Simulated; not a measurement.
# O on Nb(110): change of the work function, part 2 of 4

Aim: the work function of Nb(110) at several coverages of O (hollow site), and the dipole that each adsorbate carries.

Plane-wave DFT, PBE, built-in PAW.

So far, work function, upper face (eV): step 2 (the clean slab) 4.49.

### Step 3. The covered slab, k-mesh 4×4×1, coverage 0.111 ML

System of this step: Nb36O (O/Nb(110)). The cell holds 37 atoms: 36 Nb and 1 O. Cell: a = 8.574 Å, b = 8.574 Å, c = 26.706 Å, α = 90.0°, β = 90.0°, γ = 70.5°. Vacuum lies along c.

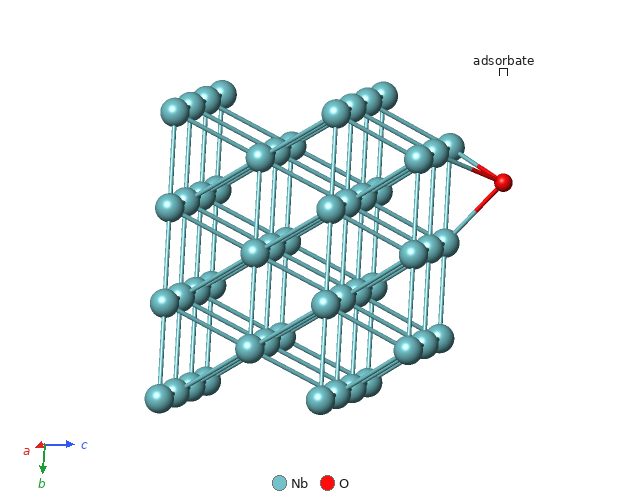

The cell of this step (niobium teal, oxygen red). Some periodic images of atoms are drawn too.

The clean slab as it ended is repeated in the plane and the adsorbate is set on one face; the cell's size fixes the coverage, and the k-mesh shrinks with it to keep the sampling density about even. Adsorbate and upper layers relax, since the dipole depends on the height.

input.yaml

```yaml
crystal:
  lattice:
    - [7.0003571337, -4.95, 0.0]
    - [7.0003571337, 4.95, 0.0]
    - [0.0, 0.0, 26.7057149568]
  atoms:
    - { symbol: Nb, position: [0.0, 0.0, 0.3370065177] }
    - { symbol: Nb, position: [0.1666666667, 0.1666666667, 0.4243830355] }
    - { symbol: Nb, position: [0.0, 0.0, 0.5128520024] }
    - { symbol: Nb, position: [0.1666666667, 0.1666666667, 0.5971241099] }
    - { symbol: Nb, position: [0.0, 0.3333333333, 0.3370065177] }
    - { symbol: Nb, position: [0.1666666667, 0.5, 0.4243830355] }
    - { symbol: Nb, position: [0.0, 0.3333333333, 0.5128520024] }
    - { symbol: Nb, position: [0.1666666667, 0.5, 0.5971241099] }
    - { symbol: Nb, position: [0.0, 0.6666666667, 0.3370065177] }
    - { symbol: Nb, position: [0.1666666667, 0.8333333333, 0.4243830355] }
    - { symbol: Nb, position: [0.0, 0.6666666667, 0.5128520024] }
    - { symbol: Nb, position: [0.1666666667, 0.8333333333, 0.5971241099] }
    - { symbol: Nb, position: [0.3333333333, 0.0, 0.3370065177] }
    - { symbol: Nb, position: [0.5, 0.1666666667, 0.4243830355] }
    - { symbol: Nb, position: [0.3333333333, 0.0, 0.5128520024] }
    - { symbol: Nb, position: [0.5, 0.1666666667, 0.5971241099] }
    - { symbol: Nb, position: [0.3333333333, 0.3333333333, 0.3370065177] }
    - { symbol: Nb, position: [0.5, 0.5, 0.4243830355] }
    - { symbol: Nb, position: [0.3333333333, 0.3333333333, 0.5128520024] }
    - { symbol: Nb, position: [0.5, 0.5, 0.5971241099] }
    - { symbol: Nb, position: [0.3333333333, 0.6666666667, 0.3370065177] }
    - { symbol: Nb, position: [0.5, 0.8333333333, 0.4243830355] }
    - { symbol: Nb, position: [0.3333333333, 0.6666666667, 0.5128520024] }
    - { symbol: Nb, position: [0.5, 0.8333333333, 0.5971241099] }
    - { symbol: Nb, position: [0.6666666667, 0.0, 0.3370065177] }
    - { symbol: Nb, position: [0.8333333333, 0.1666666667, 0.4243830355] }
    - { symbol: Nb, position: [0.6666666667, 0.0, 0.5128520024] }
    - { symbol: Nb, position: [0.8333333333, 0.1666666667, 0.5971241099] }
    - { symbol: Nb, position: [0.6666666667, 0.3333333333, 0.3370065177] }
    - { symbol: Nb, position: [0.8333333333, 0.5, 0.4243830355] }
    - { symbol: Nb, position: [0.6666666667, 0.3333333333, 0.5128520024] }
    - { symbol: Nb, position: [0.8333333333, 0.5, 0.5971241099] }
    - { symbol: Nb, position: [0.6666666667, 0.6666666667, 0.3370065177] }
    - { symbol: Nb, position: [0.8333333333, 0.8333333333, 0.4243830355] }
    - { symbol: Nb, position: [0.6666666667, 0.6666666667, 0.5128520024] }
    - { symbol: Nb, position: [0.8333333333, 0.8333333333, 0.5971241099] }
    - { symbol: O, position: [0.28, 0.28, 0.6629934823] }
kpoints:
  mp_grid: { grid: [4, 4, 1] }
hamiltonian:
  xc: pbe
scf:
  occupations: { method: fermi_dirac, width: 0.1 }
  convergence: { dr2_threshold: 1.0e-08 }
efield:
  axis: 3
  dipole_correction: true
  ramp_position: 0.97
  ramp_width: 0.06
relax:
  f_tol: 0.02
  max_steps: 60
  constraints:
    - { sites: [0, 1, 4, 5, 8, 9, 12, 13, 16, 17, 20, 21, 24, 25, 28, 29, 32, 33] }
output:
  write_potential: true
  write_density: true
  volumetric_format: npy
```

Launch:

```
$ dft run input.yaml --threads 4 --pin off --max-ram 16384MiB --backend cpu --events-out ev --progress --plain --runs-dir out
```

Numbers of over 12 decimals in the logs are rounded to 6 here.

What it wrote:

```text
[...]
Crystal: 37 atoms, lattice volume = 1850.800 Å³
Basis set: ecut = 420 eV, 36223 PW (Γ), exchange–correlation on 120×120×360 points (8 copies of the dense FFT grid, shifted against one another)
Bands: 285, of which v1, the nominal top of the filled ones, is band 237 counted from 1 (236 counted from 0)
Symmetry: 2 space group operations
[...]
k-points: 7 of 16 (time reversal used)
[...]
SCF iter   1: F=—  HF=-164433.634130 eV  |F-HF|=—  |Δ(HF+E_count)|=         —  Δρ=9.52e-3  dr2=2.92e1  ethr=1.77e-3  p=-0.164 e·Å  D=-1.61e-2 V/Å  ΔV_dip=0.43 eV  dr2_dipole=3.08e-2  V_vac-E_F(+/−)=5.29/4.86 eV  ⟨swp⟩=11.6  Hψ=9812  notcnv=0
[...]
SCF iter   9: F=-164432.698119 eV  HF=-164432.698119 eV  |F-HF|=1.88e-8  |Δ(HF+E_count)|=   1.13e-7  Δρ=4.93e-7  dr2=6.82e-9  ethr=2.11e-12  p=-0.172 e·Å  D=-1.68e-2 V/Å  ΔV_dip=0.45 eV  dr2_dipole=3.16e-12  V_vac-E_F(+/−)=4.98/4.53 eV  ⟨swp⟩=11.1  Hψ=14360  notcnv=0
SCF 1 converged in 9 iterations: F = -164432.698119 eV  dr2 = 6.82e-9
[...]
relax step   1: F+E_penalty+E_count = -164432.69811858 eV  Δ(F+E_penalty+E_count) = +0.000e0 eV  max|allowed force component| = 4.482e0 eV/Å  Δτ_max = 0.0000 Å  (9 SCF iters, accepted)
[...]
SCF iter   9: F=-164433.894008 eV  HF=-164433.894008 eV  |F-HF|=1.98e-8  |Δ(HF+E_count)|=   7.37e-8  Δρ=4.46e-7  dr2=6.49e-9  ethr=2.11e-12  p=-0.078 e·Å  D=-7.64e-3 V/Å  ΔV_dip=0.20 eV  dr2_dipole=1.84e-10  V_vac-E_F(+/−)=4.73/4.53 eV  ⟨swp⟩=8.6  Hψ=14837  notcnv=0
SCF 2 converged in 9 iterations: F = -164433.894008 eV  dr2 = 6.49e-9
relax step   2: F+E_penalty+E_count = -164433.89400847 eV  Δ(F+E_penalty+E_count) = -1.196e0 eV  max|allowed force component| = 3.219e0 eV/Å  Δτ_max = 0.1949 Å  (9 SCF iters, accepted)
SCF iter   1: F=—  HF=-164434.523737 eV  |F-HF|=—  |Δ(HF+E_count)|=         —  Δρ=3.74e-3  dr2=3.04e-1  ethr=8.15e-4  p=-0.078 e·Å  D=-7.64e-3 V/Å  ΔV_dip=0.20 eV  dr2_dipole=5.11e-2  V_vac-E_F(+/−)=4.72/4.52 eV  ⟨swp⟩=6.3  Hψ=5151  notcnv=0
[...]
SCF iter   9: F=-164434.444521 eV  HF=-164434.444521 eV  |F-HF|=3.13e-8  |Δ(HF+E_count)|=   6.58e-8  Δρ=3.87e-7  dr2=7.10e-9  ethr=2.11e-12  p=0.006 e·Å  D=6.18e-4 V/Å  ΔV_dip=-0.02 eV  dr2_dipole=3.07e-10  V_vac-E_F(+/−)=4.51/4.52 eV  ⟨swp⟩=11.1  Hψ=14901  notcnv=0
SCF 3 converged in 9 iterations: F = -164434.444521 eV  dr2 = 7.10e-9
relax step   3: F+E_penalty+E_count = -164434.44452102 eV  Δ(F+E_penalty+E_count) = -5.505e-1 eV  max|allowed force component| = 8.698e-1 eV/Å  Δτ_max = 0.1949 Å  (9 SCF iters, accepted)
[...]
relax step   4: F+E_penalty+E_count = -164434.54808958 eV  Δ(F+E_penalty+E_count) = -1.036e-1 eV  max|allowed force component| = 8.700e-1 eV/Å  Δτ_max = 0.2000 Å  (9 SCF iters, accepted)
[...]
relax step   5: F+E_penalty+E_count = -164434.61981366 eV  Δ(F+E_penalty+E_count) = -7.172e-2 eV  max|allowed force component| = 2.944e-1 eV/Å  Δτ_max = 0.1360 Å  (9 SCF iters, accepted)
[...]
relax step   6: F+E_penalty+E_count = -164434.63805734 eV  Δ(F+E_penalty+E_count) = -1.824e-2 eV  max|allowed force component| = 1.383e-1 eV/Å  Δτ_max = 0.0542 Å  (9 SCF iters, accepted)
[...]
relax step   7: F+E_penalty+E_count = -164434.63855180 eV  Δ(F+E_penalty+E_count) = -4.945e-4 eV  max|allowed force component| = 6.778e-2 eV/Å  Δτ_max = 0.0340 Å  (8 SCF iters, accepted)
SCF iter   1: F=—  HF=-164434.645346 eV  |F-HF|=—  |Δ(HF+E_count)|=         —  Δρ=7.37e-4  dr2=3.02e-2  ethr=4.44e-5  p=0.034 e·Å  D=3.36e-3 V/Å  ΔV_dip=-0.09 eV  dr2_dipole=3.14e-5  V_vac-E_F(+/−)=4.43/4.52 eV  ⟨swp⟩=2.0  Hψ=3314  notcnv=0
[...]
SCF iter   8: F=-164434.641537 eV  HF=-164434.641537 eV  |F-HF|=9.90e-9  |Δ(HF+E_count)|=   3.60e-8  Δρ=2.90e-7  dr2=2.61e-9  ethr=2.11e-12  p=0.034 e·Å  D=3.37e-3 V/Å  ΔV_dip=-0.09 eV  dr2_dipole=3.15e-13  V_vac-E_F(+/−)=4.43/4.52 eV  ⟨swp⟩=10.0  Hψ=13662  notcnv=0
SCF 8 converged in 8 iterations: F = -164434.641537 eV  dr2 = 2.61e-9
relax step   8: F+E_penalty+E_count = -164434.64153680 eV  Δ(F+E_penalty+E_count) = -2.985e-3 eV  max|allowed force component| = 1.575e-2 eV/Å  Δτ_max = 0.0185 Å  (8 SCF iters, accepted)
NSCF: frozen V_eff on 7 k-points
the band table was solved once a step of the walk had ended and its energy, with any forces and stress, was formed, with the checks that follow a solve (7386 applications of the Hamiltonian). They found nothing against the state; the energy, forces and stress were not computed again (output.eigenvalues in the input reference)
SCF converged after 8 iterations
Free energy (F): -164434.641537 eV
[...]
Internal energy: -164433.091650 eV  (E = F + TS)
E sigma→0 (E₀):  -164433.866594 eV
Entropy (-TS):   -1.549887 eV (-41.889 meV/atom)
Fermi energy:    3.532822 eV
Dipole field:    D = 0.003371 V/Å  (p = 0.034478 e·Å, saw-weighted, corrected)
Work function:   Φ+ = 4.4347 eV   Φ− = 4.5247 eV
[...]
--- Forces (eV/Å), atoms counted from 1 ---
  atom   1  Nb     0.04503439    -0.00000000     0.29301892
  atom   2  Nb     0.01071872     0.00000000    -0.24448640
  atom   3  Nb    -0.00760184    -0.00000000    -0.00745277
  atom   4  Nb     0.00172293    -0.00000000    -0.00916504
  atom   5  Nb    -0.00471625     0.03150397     0.33775144
  atom   6  Nb     0.00909030    -0.01438196    -0.31712317
  atom   7  Nb     0.00042297     0.00360440    -0.00466068
  atom   8  Nb    -0.00432162    -0.00577008     0.00670585
  atom   9  Nb    -0.00355201     0.02068479     0.31791172
  atom  10  Nb    -0.01252413    -0.08066510    -0.28761865
  atom  11  Nb     0.00132977    -0.00142431    -0.00153558
  atom  12  Nb    -0.00943847    -0.00137569     0.00514143
  atom  13  Nb    -0.00471625    -0.03150397     0.33775144
  atom  14  Nb     0.00909030     0.01438196    -0.31712317
  atom  15  Nb     0.00042297    -0.00360440    -0.00466068
  atom  16  Nb    -0.00432162     0.00577008     0.00670585
  atom  17  Nb     0.00124536    -0.00000000     0.36922374
  atom  18  Nb    -0.02109295     0.00000000    -0.34488655
  atom  19  Nb     0.01539422    -0.00000000    -0.00314027
  atom  20  Nb    -0.00008722     0.00000000    -0.01575060
  atom  21  Nb    -0.00436833     0.01921969     0.34080089
  atom  22  Nb     0.00844081     0.07594307    -0.37482030
  atom  23  Nb     0.00286412    -0.01244687     0.01054365
  atom  24  Nb     0.00291648    -0.00156903     0.00094958
  atom  25  Nb    -0.00355201    -0.02068479     0.31791172
  atom  26  Nb    -0.01252413     0.08066510    -0.28761865
  atom  27  Nb     0.00132977     0.00142431    -0.00153558
  atom  28  Nb    -0.00943847     0.00137569     0.00514143
  atom  29  Nb    -0.00436833    -0.01921969     0.34080089
  atom  30  Nb     0.00844081    -0.07594307    -0.37482030
  atom  31  Nb     0.00286412     0.01244687     0.01054365
  atom  32  Nb     0.00291648     0.00156903     0.00094958
  atom  33  Nb    -0.01104384    -0.00000000     0.30477830
  atom  34  Nb    -0.01473091     0.00000000    -0.41954065
  atom  35  Nb    -0.00535766     0.00000000     0.00841882
  atom  36  Nb     0.00433731     0.00000000    -0.00046956
  atom  37  O      0.00915110    -0.00000000     0.00136549
  max |Σ_I F_I| component: 2.31e-5 eV/Å
--- Band table (eV; the first three rows and the last of 7) ---
  k-point 0: bands = [... 233 lower, 3.5703, 3.7050, 3.7090, 3.7310, 3.8210, 3.8324, 3.8522, 3.8526, ... 44 higher]
  k-point 1: bands = [... 233 lower, 3.4565, 3.4925, 3.5257, 3.5666, 3.6306, 3.6550, 3.7213, 3.7612, ... 44 higher]
  k-point 2: bands = [... 233 lower, 3.3623, 3.3754, 3.4218, 3.4763, 3.5071, 3.5256, 3.5753, 3.6950, ... 44 higher]
  k-point 6: bands = [... 233 lower, 3.2948, 3.3229, 3.3720, 3.4057, 3.4415, 3.4764, 3.5084, 3.5262, ... 44 higher]
--- Relaxed structure (8 steps of the walk, 8 accepted, 0 SCFs on fresh bases) ---
  F+E_penalty+E_count = -164434.64153680 eV   max|allowed force component| = 1.575e-2 eV/Å
  atoms:
    - { symbol: Nb, position: [0.0, 0.0, 0.3370065177] }
    - { symbol: Nb, position: [0.166667, 0.166667, 0.424383] }
    - { symbol: Nb, position: [-0.000415491, -0.000415491, 0.512664] }
    - { symbol: Nb, position: [0.152768, 0.152768, 0.600531] }
    - { symbol: Nb, position: [5.551115123125783e-17, 0.3333333333, 0.3370065177] }
    - { symbol: Nb, position: [0.166667, 0.5, 0.424383] }
    - { symbol: Nb, position: [-0.000761306, 0.331215, 0.513559] }
    - { symbol: Nb, position: [0.169506, 0.491429, 0.599365] }
    - { symbol: Nb, position: [1.1102230246251565e-16, 0.6666666667, 0.3370065177] }
    - { symbol: Nb, position: [0.166667, 0.8333333333, 0.424383] }
    - { symbol: Nb, position: [-0.000715642, 0.667907, 0.511992] }
    - { symbol: Nb, position: [0.162371, 0.828394, 0.598669] }
    - { symbol: Nb, position: [0.3333333333, 5.551115123125783e-17, 0.3370065177] }
    - { symbol: Nb, position: [0.5, 0.166667, 0.424383] }
    - { symbol: Nb, position: [0.331215, -0.000761306, 0.513559] }
    - { symbol: Nb, position: [0.491429, 0.169506, 0.599365] }
    - { symbol: Nb, position: [0.333333, 0.333333, 0.3370065177] }
    - { symbol: Nb, position: [0.5, 0.5, 0.424383] }
    - { symbol: Nb, position: [0.332433, 0.332433, 0.513080] }
    - { symbol: Nb, position: [0.509496, 0.509496, 0.596161] }
    - { symbol: Nb, position: [0.333333, 0.6666666667, 0.3370065177] }
    - { symbol: Nb, position: [0.5, 0.833333, 0.424383] }
    - { symbol: Nb, position: [0.332946, 0.665948, 0.513228] }
    - { symbol: Nb, position: [0.501201, 0.834432, 0.595792] }
    - { symbol: Nb, position: [0.6666666667, 1.1102230246251565e-16, 0.3370065177] }
    - { symbol: Nb, position: [0.8333333333, 0.166667, 0.424383] }
    - { symbol: Nb, position: [0.667907, -0.000715642, 0.511992] }
    - { symbol: Nb, position: [0.828394, 0.162371, 0.598669] }
    - { symbol: Nb, position: [0.6666666667, 0.333333, 0.3370065177] }
    - { symbol: Nb, position: [0.833333, 0.5, 0.424383] }
    - { symbol: Nb, position: [0.665948, 0.332946, 0.513228] }
    - { symbol: Nb, position: [0.834432, 0.501201, 0.595792] }
    - { symbol: Nb, position: [0.666667, 0.666667, 0.3370065177] }
    - { symbol: Nb, position: [0.8333333333, 0.8333333333, 0.424383] }
    - { symbol: Nb, position: [0.667410, 0.667410, 0.511804] }
    - { symbol: Nb, position: [0.834179, 0.834179, 0.596362] }
    - { symbol: O, position: [0.285643, 0.285643, 0.640567] }
```

It took 23 min on 4 threads of Arm Neoverse V1, shared host; peak memory 9.5 GiB; 1.5 h of CPU time.

The steps of the relaxation:

| step | energy less that of the first step (eV) | largest force component (eV/Å) |
| --- | --- | --- |
| 1 | 0.0000 | 4.4822 |
| 2 | -1.1959 | 3.2191 |
| 3 | -1.7464 | 0.8698 |
| 4 | -1.8500 | 0.8700 |
| 5 | -1.9217 | 0.2944 |
| 6 | -1.9399 | 0.1383 |
| 7 | -1.9404 | 0.0678 |
| 8 | -1.9434 | 0.0158 |

The run keeps the 2 symmetry operations that it works with, so distortions that break them were not tested.

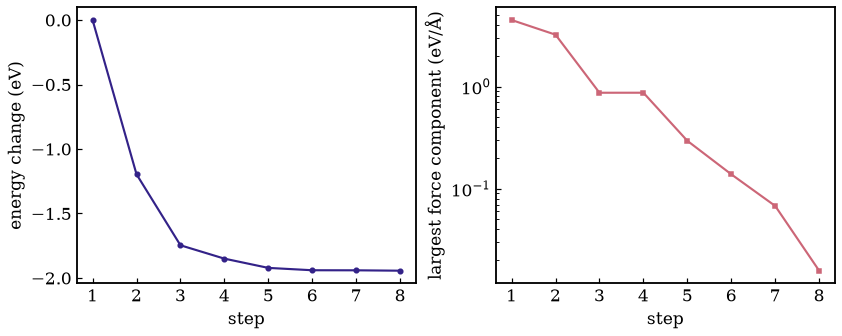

Energy and largest force along the relaxation.

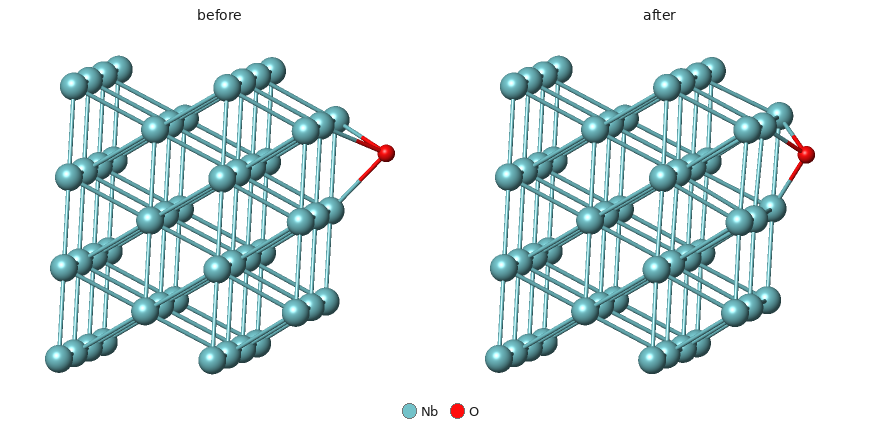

Before and after, at one scale.

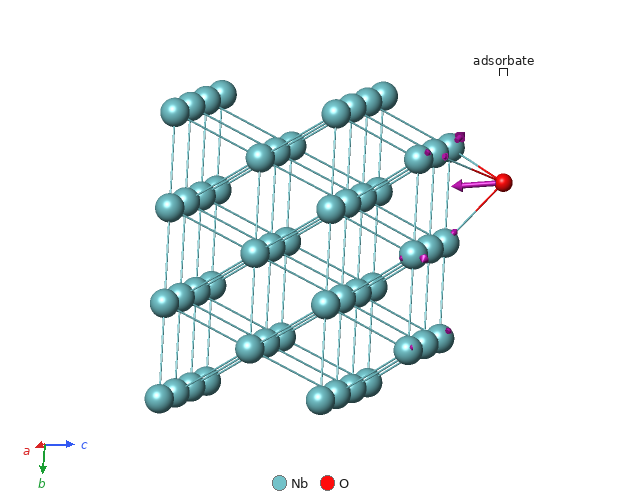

Displacements in the relaxation, exaggerated; the longest in the cell stands for 0.60 Å. Some periodic images of atoms are drawn too.

The atoms that moved most (Å):

| atom | dx | dy | dz | length |
| --- | --- | --- | --- | --- |
| O37 | 0.079 | 0.000 | -0.599 | 0.604 |
| Nb4 | -0.195 | 0.000 | 0.091 | 0.215 |
| Nb20 | 0.133 | 0.000 | -0.026 | 0.135 |
| Nb16 | -0.040 | 0.056 | 0.060 | 0.092 |
| Nb8 | -0.040 | -0.056 | 0.060 | 0.092 |
| Nb28 | -0.065 | 0.003 | 0.041 | 0.077 |
| Nb12 | -0.065 | -0.003 | 0.041 | 0.077 |
| Nb24 | 0.016 | -0.001 | -0.036 | 0.039 |

The relaxed structure:

```cif
data_structure
_symmetry_space_group_name_H-M 'P 1'
_symmetry_Int_Tables_number 1
_cell_length_a 8.5737
_cell_length_b 8.5737
_cell_length_c 26.7057
_cell_angle_alpha 90.000
_cell_angle_beta 90.000
_cell_angle_gamma 70.529
_cell_volume 1850.80
loop_
_atom_site_label
_atom_site_type_symbol
_atom_site_fract_x
_atom_site_fract_y
_atom_site_fract_z
_atom_site_occupancy
Nb1 Nb 0.00000 0.00000 0.33701 1
Nb2 Nb 0.16667 0.16667 0.42438 1
Nb3 Nb 0.99958 0.99958 0.51266 1
Nb4 Nb 0.15277 0.15277 0.60053 1
Nb5 Nb 0.00000 0.33333 0.33701 1
Nb6 Nb 0.16667 0.50000 0.42438 1
Nb7 Nb 0.99924 0.33121 0.51356 1
Nb8 Nb 0.16951 0.49143 0.59936 1
Nb9 Nb 0.00000 0.66667 0.33701 1
Nb10 Nb 0.16667 0.83333 0.42438 1
Nb11 Nb 0.99928 0.66791 0.51199 1
Nb12 Nb 0.16237 0.82839 0.59867 1
Nb13 Nb 0.33333 0.00000 0.33701 1
Nb14 Nb 0.50000 0.16667 0.42438 1
Nb15 Nb 0.33121 0.99924 0.51356 1
Nb16 Nb 0.49143 0.16951 0.59936 1
Nb17 Nb 0.33333 0.33333 0.33701 1
Nb18 Nb 0.50000 0.50000 0.42438 1
Nb19 Nb 0.33243 0.33243 0.51308 1
Nb20 Nb 0.50950 0.50950 0.59616 1
Nb21 Nb 0.33333 0.66667 0.33701 1
Nb22 Nb 0.50000 0.83333 0.42438 1
Nb23 Nb 0.33295 0.66595 0.51323 1
Nb24 Nb 0.50120 0.83443 0.59579 1
Nb25 Nb 0.66667 0.00000 0.33701 1
Nb26 Nb 0.83333 0.16667 0.42438 1
Nb27 Nb 0.66791 0.99928 0.51199 1
Nb28 Nb 0.82839 0.16237 0.59867 1
Nb29 Nb 0.66667 0.33333 0.33701 1
Nb30 Nb 0.83333 0.50000 0.42438 1
Nb31 Nb 0.66595 0.33295 0.51323 1
Nb32 Nb 0.83443 0.50120 0.59579 1
Nb33 Nb 0.66667 0.66667 0.33701 1
Nb34 Nb 0.83333 0.83333 0.42438 1
Nb35 Nb 0.66741 0.66741 0.51180 1
Nb36 Nb 0.83418 0.83418 0.59636 1
O37 O 0.28564 0.28564 0.64057 1
```

Numbers from this step:

* energy at zero smearing: -164433.8666 eV
* work function, upper face: 4.435 eV
* work function, lower face: 4.525 eV
* dipole along the normal: 0.03448 e·Å
* step between the vacuum levels: -0.09001 eV

Running mean over 2.333 Å of the planar mean; the ramp of the sawtooth is left out. Electron's electrostatic potential energy less the Fermi level against z:

| z (Å) | electron's electrostatic potential energy less the Fermi level (eV) |
| --- | --- |
| 4 | 4.52 |
| 6 | 4.33 |
| 8 | -5.89 |
| 10 | -11.0 |
| 12 | -10.8 |
| 14 | -11.1 |
| 16 | -11.3 |
| 18 | 2.56 |
| 20 | 4.42 |
| 22 | 4.43 |

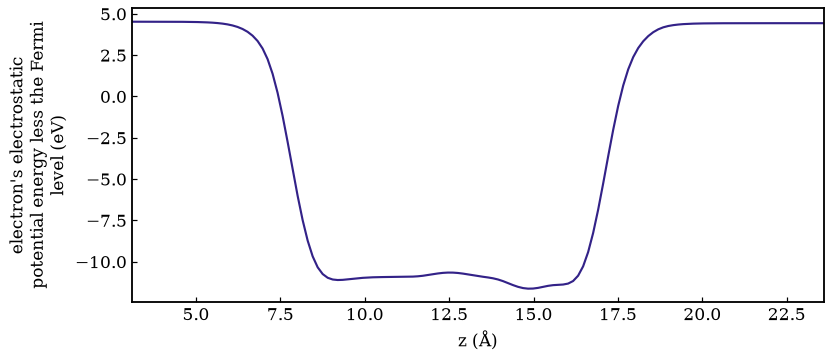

Electron's electrostatic potential energy less the Fermi level, plotted against z.

The relaxation took 8 steps and lowered the energy by 1.9 eV; the largest force on the free atoms ends at 0.016 eV/Å.

The covered face has 4.43 eV, -0.06 eV against the clean one; the bare back face has moved by -0.00 eV, a measure of how thin the slab is.

(Continued in part 3 of 4.)

[Logs are printed without paths, hosts, clocks, repeated set-up lines and the standing remarks that a program may print on its own settings, such as how far it seeks lower states.]

[Hosts, paths, dates, database ids (printed as entryN), source tags and the programs' standing remarks are cut or masked in the printed files.]

[Maps of the electrostatic potential energy from the program leave out the sawtooth potential of an applied field or a dipole correction, so their vacuum need not be flat; planar profiles and work functions include it.]
